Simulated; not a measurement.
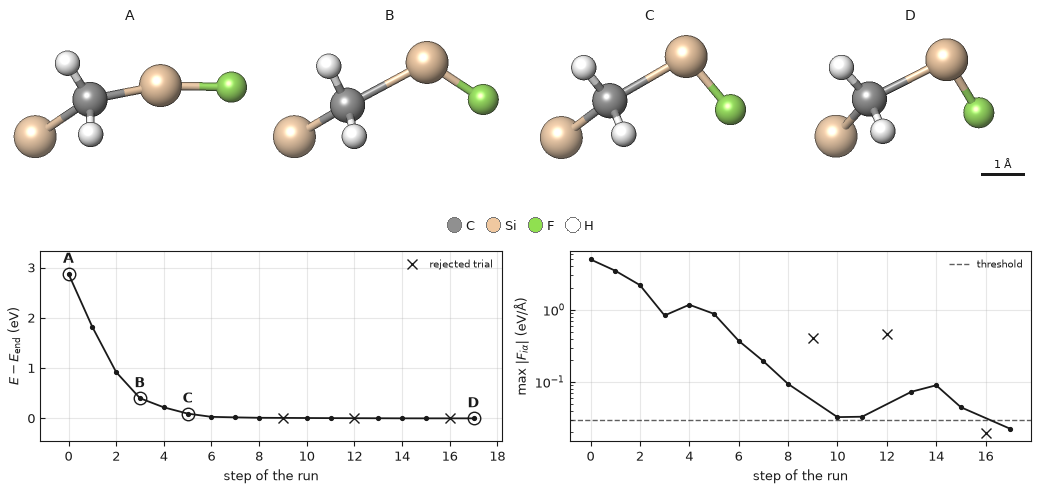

Frames of a relaxation of CH2FSi2 (charge +1), marked on the history of the run. A ball-and-stick model, seen from a free direction.



Method: RKS PBE-D4/def2-SVP.

Input file:
```yaml
crystal:
  periodic: [false, false, false]
  atoms:
    - {symbol: C, position_ang: [-0.116063, 0.579500, -0.027215]}
    - {symbol: Si, position_ang: [-0.057137, 0.790994, 1.736533]}
    - {symbol: Si, position_ang: [0.849541, -0.992288, -0.897693]}
    - {symbol: F, position_ang: [-0.359749, 0.802969, 3.419501]}
    - {symbol: H, position_ang: [0.166316, 1.466405, -0.610187]}
    - {symbol: H, position_ang: [-1.139696, 0.259637, -0.305090]}
basis:
  gaussian: {orbitals: def2-SVP}
total_charge: 1
hamiltonian: {xc: pbe, dispersion: d4}
relax: {f_tol: 0.03, max_steps: 250}
```

Launched with:
```bash
dft run in.yaml --threads 2 --pin off --events-out ev --progress --plain --max-ram 4352MiB
```

Describe the path.

After 14 accepted moves (17 points after the start) the energy has fallen by 2.875 eV. The largest force component goes from 5 to 0.022 eV/Å. The line search rejected the trial steps at points 9, 12, 16 of the run, counted from 0. The largest move after the best rigid fit is that of F4, 1.00 Å. Largest moves by element: F 1.00 Å, Si 0.69 Å, H 0.30 Å, C 0.04 Å. Among the contacts that change: C1–Si2 1.777 → 2.067 Å, C1–Si3 2.040 → 1.805 Å, Si2–F4 1.710 → 1.636 Å, C1–H5 1.098 → 1.117 Å. Bond angles that change, for instance: C1–Si2–F4 166.3° → 96.2°, Si2–C1–H6 108.3° → 96.7°, Si3–C1–H6 96.2° → 107.4°. Cost: 21 s on 2 threads of Arm Neoverse V2 (shared host). From step 0 to 3: Si2 moves most (0.58 Å), energy −2.475 eV. From step 3 to 5: F4 moves most (0.39 Å), energy −0.306 eV. From step 5 to 17: Si and F atoms move most (0.38 Å), energy −0.095 eV.

| step | E − E(0), eV | largest force component, eV/Å | note |
| --- | --- | --- | --- |
| 0 | 0.0000 | 5.0023 |  |
| 1 | -1.0569 | 3.4892 |  |
| 2 | -1.9558 | 2.2054 |  |
| 3 | -2.4748 | 0.8358 |  |
| 4 | -2.6562 | 1.1778 |  |
| 5 | -2.7807 | 0.8814 |  |
| 6 | -2.8452 | 0.3729 |  |
| 7 | -2.8555 | 0.1945 |  |
| 8 | -2.8639 | 0.0942 |  |
| 9 | -2.8596 | 0.4137 | rejected |
| 10 | -2.8684 | 0.0326 |  |
| 11 | -2.8707 | 0.0330 |  |
| 12 | -2.8694 | 0.4628 | rejected |
| 13 | -2.8732 | 0.0734 |  |
| 14 | -2.8748 | 0.0901 |  |
| 15 | -2.8751 | 0.0447 |  |
| 16 | -2.8751 | 0.0198 | rejected |
| 17 | -2.8752 | 0.0225 |  |
